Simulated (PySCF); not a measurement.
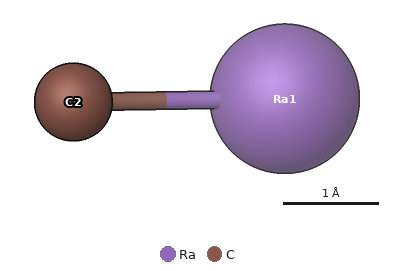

Fig. 1: The structure (ball-and-stick view, seen at a tilt; atoms are numbered from 1 in the order of the input). Sticks mark near contacts.

**CRa: single-point calculation**

System: CRa, multiplicity 3.
Method: UHF/jorge-dzp, TDHF (PySCF 2.14.0).

### Input
```python
from pyscf import gto, scf, tdscf

mol = gto.M(
    atom='Ra 0 0 0; C 0 0 2.451',
    basis='jorge-dzp',
    charge=0,
    spin=2,
    verbose=4,
)
mf = scf.UHF(mol)
mf = mf.newton()
mf.kernel()
td = tdscf.TDHF(mf)
td.nstates = 8
td.kernel()
td.analyze()
mf.dip_moment()
print('orbital energies (hartree):', [e[max(0, n-3):n+3].round(4) for e, n in zip(mf.mo_energy, mol.nelec)])
```

Run as:
```bash
python input.py
```

### Output
```
PySCF version 2.14.0

[INPUT] verbose = 4
[INPUT] num. atoms = 2
[INPUT] num. electrons = 94
[INPUT] charge = 0
[INPUT] spin (= nelec alpha-beta = 2S) = 2
[INPUT] symmetry False subgroup None
[INPUT] Mole.unit = angstrom
[INPUT] Symbol           X                Y                Z      unit          X                Y                Z       unit  Magmom
[INPUT]  1 Ra     0.000000000000   0.000000000000   0.000000000000 AA    0.000000000000   0.000000000000   0.000000000000 Bohr   0.0
[INPUT]  2 C      0.000000000000   0.000000000000   2.451000000000 AA    0.000000000000   0.000000000000   4.631718731309 Bohr   0.0

nuclear repulsion = 113.996559512754
number of shells = 27
number of NR pGTOs = 173
number of NR cGTOs = 69
basis = jorge-dzp
ecp = {}

******** <class 'pyscf.soscf.newton_ah.SecondOrderUHF'> ********
method = SecondOrderUHF
initial guess = minao
damping factor = 0
level_shift factor = 0
DIIS = <class 'pyscf.scf.diis.CDIIS'>
diis_start_cycle = 1
diis_space = 8
diis_damp = 0
SCF conv_tol = 1e-09
SCF conv_tol_grad = None
SCF max_cycles = 50
direct_scf = True
direct_scf_tol = 1e-13
number electrons alpha = 48  beta = 46
******** <class 'pyscf.scf.uhf.UHF'> Newton solver flags ********
SCF tol = 1e-09
conv_tol_grad = None
max. SCF cycles = 50
direct_scf = True
direct_scf_tol = 1e-13
max_cycle_inner = 12
max_stepsize = 0.05
ah_start_tol = 1e+09
ah_level_shift = 0
ah_conv_tol = 1e-12
ah_lindep = 1e-14
ah_start_cycle = 1
ah_max_cycle = 40
ah_grad_trust_region = 2.5
kf_interval = 4
kf_trust_region = 5
canonicalization = True
Set conv_tol_grad to 3.16228e-05
  alpha nocc = 48  HOMO = -0.225126126680385  LUMO = -0.191687284168051
  beta  nocc = 46  HOMO = -0.228561012646749  LUMO = -0.22512612668065

WARN: HOMO -0.225126126680385 >= LUMO -0.22512612668065

Initial guess E= -23120.2907228501  |g|= 1.88363
macro= 0  E= -23120.4347650017  delta_E= -0.144042  |g|= 0.259156  3 KF 17 JK
macro= 1  E= -23120.4837070749  delta_E= -0.0489421  |g|= 0.0138174  4 KF 16 JK
macro= 2  E= -23120.4840077681  delta_E= -0.000300693  |g|= 4.43385e-05  3 KF 11 JK
macro= 3  E= -23120.484007768  delta_E= 4.72937e-11  |g|= 6.11125e-06  1 KF 2 JK
Canonicalize SCF orbitals
macro X = 4  E=-23120.484007768  |g|= 6.11125e-06  total 12 KF 51 JK
converged SCF energy = -23120.484007768  <S^2> = 3.0018368  2S+1 = 3.60657

******** <class 'pyscf.tdscf.uhf.TDHF'> for <class 'pyscf.scf.uhf.UHF'> ********
nstates = 8
deg_eia_thresh = 1.000e-03
wfnsym = None
conv_tol = 1e-05
eigh lindep = 1e-12
eigh level_shift = 0
eigh max_cycle = 100

Excitation energies (eV)
[2.06444914 2.06444915 2.31104167 2.31104167 3.19969146 5.03659923
 5.39157465 5.39157471]

** Excitation energies and oscillator strengths **
Excited State   1:      2.06445 eV    600.57 nm  f=0.0000
      46b ->   47b      0.67461
      46b ->   48b     -0.72289
      46b ->   52b      0.10931
Excited State   2:      2.06445 eV    600.57 nm  f=0.0000
      46b ->   47b      0.72289
      46b ->   48b      0.67461
      46b ->   53b      0.10931
Excited State   3:      2.31104 eV    536.49 nm  f=0.0000
      46b ->   49b      0.67451
      46b ->   50b     -0.73799
Excited State   4:      2.31104 eV    536.49 nm  f=0.0000
      46b ->   49b     -0.73799
      46b ->   50b     -0.67451
Excited State   5:      3.19969 eV    387.49 nm  f=0.0146
      46b ->   51b     -0.99110
      46b ->   54b     -0.10949
Excited State   6:      5.03660 eV    246.17 nm  f=0.0070
      48a ->   49a      0.98415
      48a ->   54a     -0.10082
Excited State   7:      5.39157 eV    229.96 nm  f=0.0083
      46a ->   49a      0.99309
Excited State   8:      5.39157 eV    229.96 nm  f=0.0083
      47a ->   49a     -0.99309

** Transition electric dipole moments (AU) **
state          X           Y           Z        Dip. S.      Osc.
  1        -0.0009      0.0123     -0.0000      0.0002      0.0000
  2         0.0123      0.0009      0.0000      0.0002      0.0000
  3        -0.0000     -0.0000      0.0000      0.0000      0.0000
  4        -0.0000     -0.0000     -0.0000      0.0000      0.0000
  5        -0.0000     -0.0000      0.4312      0.1859      0.0146
  6         0.0000      0.0000      0.2374      0.0564      0.0070
  7        -0.0156      0.2509      0.0000      0.0632      0.0083
  8        -0.2509     -0.0156     -0.0000      0.0632      0.0083

** Transition velocity dipole moments (imaginary part, AU) **
state          X           Y           Z        Dip. S.      Osc.
  1         0.0027     -0.0365      0.0000      0.0013      0.0117
  2        -0.0365     -0.0027     -0.0000      0.0013      0.0117
  3        -0.0000      0.0000     -0.0000      0.0000      0.0000
  4        -0.0000     -0.0000     -0.0000      0.0000      0.0000
  5        -0.0000      0.0000     -0.0975      0.0095      0.0539
  6        -0.0000      0.0000      0.0801      0.0064      0.0231
  7        -0.0037      0.0599      0.0000      0.0036      0.0121
  8        -0.0599     -0.0037      0.0000      0.0036      0.0121

** Transition magnetic dipole moments (imaginary part, AU) **
state          X           Y           Z
  1        -0.6900     -0.0516     -0.0000
  2        -0.0516      0.6900     -0.0000
  3        -0.0000     -0.0000      0.0000
  4        -0.0000     -0.0000     -0.0000
  5        -0.0000      0.0000     -0.0000
  6         0.0000      0.0000     -0.0000
  7         0.6027      0.0375      0.0000
  8        -0.0375      0.6027     -0.0000
Dipole moment(X, Y, Z, Debye):  0.00000, -0.00000, -6.39348
orbital energies (hartree): [array([-0.3295, -0.3295, -0.3219,  0.0234,  0.1464,  0.1464]), array([-0.7879, -0.4399, -0.1379,  0.1179,  0.1179,  0.1364])]
```

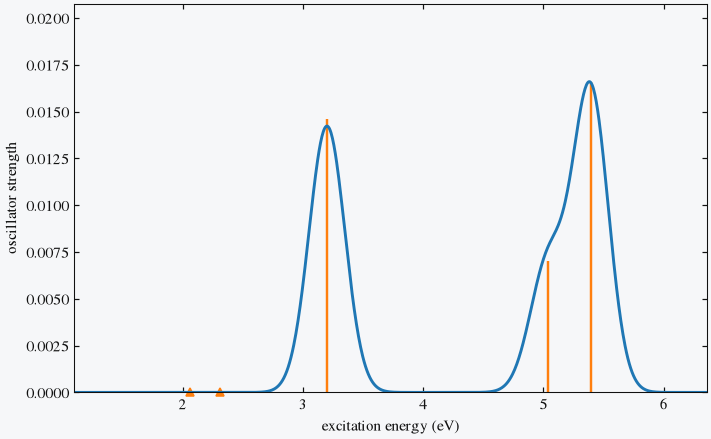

Fig. 2: Computed excitations as sticks (degenerate states added up, dark ones marked on the axis), with a Gaussian envelope of 0.35 eV full width at half maximum, scaled to the tallest. Of the 8 states the lowest lies at 2.06 eV (f = 0.000); the strongest line is at 5.39 eV, or 230 nm (f = 0.017, summed over 2 states that lie within 0.004 eV).

### Results in brief

- outcome: converged
- SCF energy: −23120.484008 hartree
- ⟨S²⟩: 3.002
- dipole moment: 6.39 D
- hardware: 1 CPU thread, shared host
- wall time: 14 s

### Notes

⟨S²⟩ is 3.00 against 2.00 for a pure state: the solution is spin-contaminated.
